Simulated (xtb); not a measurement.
# C3H6AlF (SMILES F/C=C/[CH2][AlH2]): GFN0-xTB

Aim: the energy change on altering one bond length of C3H6AlF at GFN0-xTB, from 2 runs. 

The results are computed with xtb 6.7.1.

14 further runs of the same task are left out: 14 set aside as unsound or not needed.

### 1 The structure to begin with

C3H6AlF: 11 atoms, total charge 0, spin state singlet. As SMILES, `F/C=C/[CH2][AlH2]`. Geometry: a GFN2-xTB relaxation, a rough one for these elements and not checked as a minimum. This is one conformer, not always the lowest.

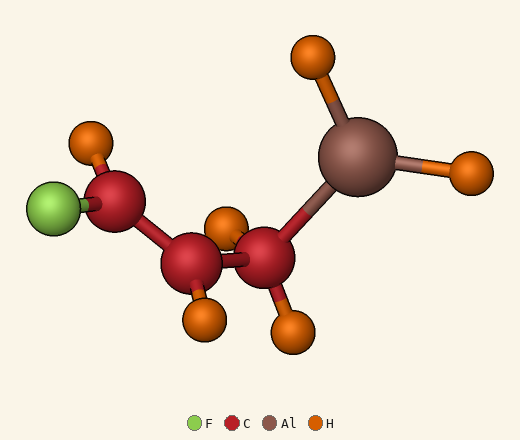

The structure, seen from a chosen angle (fluorine green, carbon red, aluminium brown, hydrogen orange).

### 2 Energy and forces at GFN0-xTB

The input, .CHRG:

```
0
```

The input, .UHF:

```
0
```

The input, coord:

```
$coord angs
     0.0411900     2.5377400     1.2937900  F
    -0.4324600     1.3383500     0.8922500  C
     0.3628700     0.2802800     0.8042900  C
    -0.0766700    -1.0623500     0.3263000  C
     0.1962600    -0.7288100    -1.6395500  Al
    -1.4961300     1.3618700     0.7075900  H
     1.4097300     0.4063800     1.0542600  H
    -1.1305100    -1.2239400     0.5860600  H
     0.5103300    -1.8494000     0.8094600  H
     1.1065300    -1.5654700    -2.5699700  H
    -0.4911300     0.5053400    -2.2644900  H
$end
```

The run is started by

```bash
$ xtb coord --json --gfn 0 --grad > coord.out
```

Output, cut to the lines that bear on the results:

```text
* xtb version 6.7.1
[...]
          :  # basis functions                  38          :
[...]
          :  # electrons                        28          :
[...]
 Zeroth order Hamiltonian       ...        0 min,  0.000 sec ( 12.002%)
[...]
         ::                     SUMMARY                     ::
         :::::::::::::::::::::::::::::::::::::::::::::::::::::
         :: total energy             -14.873969422889 Eh    ::
         :: gradient norm              0.033481331781 Eh/a0 ::
         :: HOMO-LUMO gap              3.950221535537 eV    ::
         ::.................................................::
         :: H0 energy                -14.973401623694 Eh    ::
         :: repulsion energy           0.172770107034 Eh    ::
         :: electrostat energy        -0.057913298936 Eh    ::
         :: -> Gsolv                   0.000000000000 Eh    ::
         ::    -> Gsasa                0.000000000000 Eh    ::
         ::    -> Gshift               0.000000000000 Eh    ::
         :: dispersion energy         -0.002572796347 Eh    ::
         :: short-range corr.         -0.012851810946 Eh    ::
         :: add. restraining           0.000000000000 Eh    ::
         :: total charge              -0.000000000000 e     ::
         :::::::::::::::::::::::::::::::::::::::::::::::::::::
[...]
        14        2.0000           -0.3965657             -10.7911 (HOMO)
        15                         -0.2513977              -6.8409 (LUMO)
[...]
     #   Z          covCN         q      C6AA      α(0)
     1   9 F        0.786    -0.231    11.609     3.925
     2   6 C        2.695     0.070    27.901     8.617
     3   6 C        3.118    -0.136    32.943     9.374
     4   6 C        3.663    -0.323    30.776     8.047
     5  13 Al       2.829     0.284   140.238    23.066
     6   1 H        0.926     0.071     2.079     2.255
     7   1 H        0.925     0.119     1.622     1.992
     8   1 H        0.924     0.119     1.622     1.992
     9   1 H        0.924     0.120     1.612     1.986
    10   1 H        0.881    -0.051     4.143     3.186
    11   1 H        0.882    -0.042     3.909     3.095
[...]
     #   Z sym  total        # sym  WBO       # sym  WBO       # sym  WBO
 ---------------------------------------------------------------------------
     1   9 F    1.095 --     2 C    0.949
     2   6 C    3.862 --     3 C    1.815     6 H    0.962     1 F    0.949
     3   6 C    3.983 --     2 C    1.815     4 C    1.058     7 H    0.962
     4   6 C    3.847 --     3 C    1.058     9 H    0.944     8 H    0.933
                             5 Al   0.812
     5  13 Al   2.822 --    11 H    0.893    10 H    0.883     4 C    0.812
     6   1 H    1.004 --     2 C    0.962
     7   1 H    0.988 --     3 C    0.962
     8   1 H    0.987 --     4 C    0.933
     9   1 H    0.987 --     4 C    0.944
    10   1 H    0.904 --     5 Al   0.883
    11   1 H    0.903 --     5 Al   0.893
 ---------------------------------------------------------------------------
[...]
          | TOTAL ENERGY              -14.873969422889 Eh   |
          | GRADIENT NORM               0.033481331781 Eh/α |
          | HOMO-LUMO GAP               3.950221535537 eV   |
           -------------------------------------------------
[...]
```

Standard error:

```text
normal termination of xtb
```

It took 0.042 s on 1 thread of Intel Xeon Platinum 8259CL at 2.50GHz (Skylake/Cascade Lake), shared host.

### 3 The distorted shape, same level

.CHRG is that of step 2.

.UHF is that of step 2.

The input, input.xyz:

```xyz
11

F      0.39283600     3.61188800     1.67619800
C     -0.08081400     2.41249800     1.27465800
C      0.71451600     1.35442800     1.18669800
C     -0.07667000    -1.06235000     0.32630000
Al     0.19626000    -0.72881000    -1.63955000
H     -1.14448400     2.43601800     1.08999800
H      1.76137600     1.48052800     1.43666800
H     -1.13051000    -1.22394000     0.58606000
H      0.51033000    -1.84940000     0.80946000
H      1.10653000    -1.56547000    -2.56997000
H     -0.49113000     0.50534000    -2.26449000
```

The run is started by

```bash
$ xtb input.xyz --grad --gfn 0 --json > xtb.out
```

Output, cut to the lines that bear on the results:

```text
* xtb version 6.7.1
[...]
          :  # basis functions                  38          :
[...]
          :  # electrons                        28          :
[...]
 Zeroth order Hamiltonian       ...        0 min,  0.000 sec ( 12.058%)
[...]
         ::                     SUMMARY                     ::
         :::::::::::::::::::::::::::::::::::::::::::::::::::::
         :: total energy             -14.762178204996 Eh    ::
         :: gradient norm              0.055685911892 Eh/a0 ::
         :: HOMO-LUMO gap              1.051214872108 eV    ::
         ::.................................................::
         :: H0 energy                -14.831153204664 Eh    ::
         :: repulsion energy           0.156319656498 Eh    ::
         :: electrostat energy        -0.072148893726 Eh    ::
         :: -> Gsolv                   0.000000000000 Eh    ::
         ::    -> Gsasa                0.000000000000 Eh    ::
         ::    -> Gshift               0.000000000000 Eh    ::
         :: dispersion energy         -0.002345937905 Eh    ::
         :: short-range corr.         -0.012849825200 Eh    ::
         :: add. restraining           0.000000000000 Eh    ::
         :: total charge               0.000000000000 e     ::
         :::::::::::::::::::::::::::::::::::::::::::::::::::::
[...]
        14        2.0000           -0.4132447             -11.2450 (HOMO)
        15                         -0.3746132             -10.1937 (LUMO)
[...]
     #   Z          covCN         q      C6AA      α(0)
     1   9 F        0.786    -0.237    11.675     3.936
     2   6 C        2.690     0.190    25.301     8.206
     3   6 C        1.908    -0.324    41.930    10.446
     4   6 C        2.681    -0.446    43.771    10.792
     5  13 Al       2.596     0.304   140.426    23.146
     6   1 H        0.926     0.061     2.186     2.312
     7   1 H        0.925     0.191     1.144     1.673
     8   1 H        0.924     0.168     1.276     1.766
     9   1 H        0.924     0.172     1.251     1.749
    10   1 H        0.881    -0.045     3.976     3.121
    11   1 H        0.882    -0.034     3.730     3.023
[...]
          | TOTAL ENERGY              -14.762178204996 Eh   |
          | GRADIENT NORM               0.055685911892 Eh/α |
          | HOMO-LUMO GAP               1.051214872108 eV   |
           -------------------------------------------------
[...]
```

Standard error:

```text
normal termination of xtb
```

Run time: 0.038 s. Hardware: 1 thread of Intel Xeon Platinum 8259CL at 2.50GHz (Skylake/Cascade Lake), shared host.

### 4 Summary of results

At GFN0-xTB:

| quantity | value |
| --- | --- |
| first shape: total energy | -14.87397 Eh |
| first shape: dipole moment | 2.44 D |
| first shape: HOMO energy | -10.79 eV |
| first shape: LUMO energy | -6.84 eV |
| first shape: HOMO–LUMO gap | 3.95 eV |
| first shape: dispersion energy | -6.75 kJ/mol |
| first shape: largest force on an atom | 1.168 eV/Å |
| first shape: mean polarisability (D4 model) | 67.5 bohr³ |
| distorted shape: total energy | -14.76218 Eh |
| distorted shape: dipole moment | 3.63 D |
| distorted shape: HOMO energy | -11.24 eV |
| distorted shape: LUMO energy | -10.19 eV |
| distorted shape: HOMO–LUMO gap | 1.05 eV |
| distorted shape: dispersion energy | -6.16 kJ/mol |
| distorted shape: largest force on an atom | 1.464 eV/Å |
| distorted shape: mean polarisability (D4 model) | 70.2 bohr³ |
| energy change with the C3–C4 bond stretched from 1.491 to 2.685 Å | 3.042 eV |

What this shows: With the C3–C4 bond stretched from 1.491 to 2.685 Å the energy rises by 3.04 eV (294 kJ/mol). The first shape isn't relaxed at this level, so the change isn't measured from a minimum. The largest force (first shape) is 1.17 eV/Å: the shape isn't a stationary point for this species at this level.
